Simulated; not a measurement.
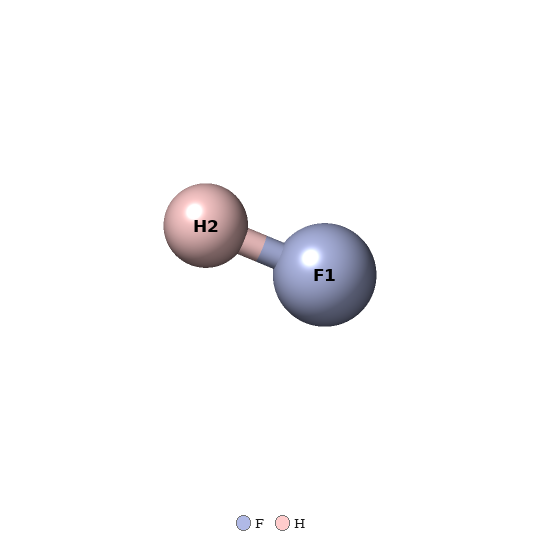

The atoms are numbered. The geometry was computed by an optimisation with PBE0-D4/def2-TZVP.

List the bonds and their lengths.

| bond | length (Å) |
| --- | --- |
| F1–H2 | 0.920 |

The PBE0-D4/def2-TZVP relaxation behind this (2 atoms in its input) took 0.45 s of wall time on 8 threads of Arm Neoverse V2. The host was shared, so the time is rough. The program was a development build.
